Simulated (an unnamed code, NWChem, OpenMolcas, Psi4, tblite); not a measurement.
Redistribution: C4H10O + C2H4OS → C4H10S + C2H4O2

Species: C4H10O (2-methyl-1-propanol) `CC(C)CO`, singlet; C2H4OS (thioacetic acid) `CC(=O)S`, singlet; C4H10S (isobutyl mercaptan) `CC(C)CS`, singlet; C2H4O2 (acetic acid) `CC(=O)O`, singlet. The partners trade OH for SH; both sit on C, so the bond types are kept.

Shapes, held fixed at every level: PBE0-D4/def2-TZVP. Flexible molecules stand in one conformer, not always the lowest. Programs: unnamed code, NWChem 7.3.0, OpenMolcas 26.06, Psi4 1.11, tblite 0.8.0. A level may come from different programs for different species; with the same settings they agree closely. Electronic energies: no zero-point or thermal term.

| level | kind | ΔE (kJ/mol) |
| --- | --- | --- |
| GFN1-xTB | semi-empirical | -32.4 |
| HF/STO-3G | Hartree–Fock | -38.6 |
| HF/3-21G | Hartree–Fock | -95.6 |
| HF/def2-SVP | Hartree–Fock | -77.9 |
| B3LYP/6-31G* (spherical functions) | global hybrid | -63.7 |
| PBE0/def2-SVP | global hybrid | -65.8 |

PBE0/def2-SVP gives ΔE = -65.8 kJ/mol; the levels span -95.6 to -32.4. The median of the levels is -64.8. No measured value is set beside it here. Rows in sets without polarisation functions are far from converged.

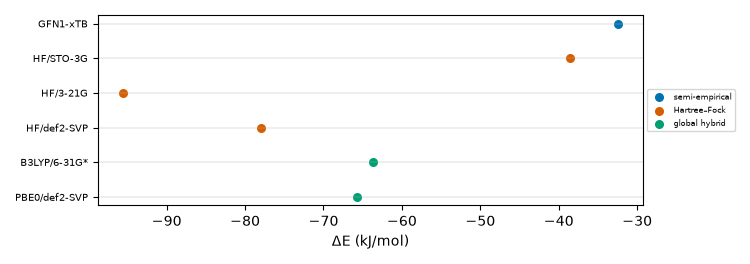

The values of the table, level by level.
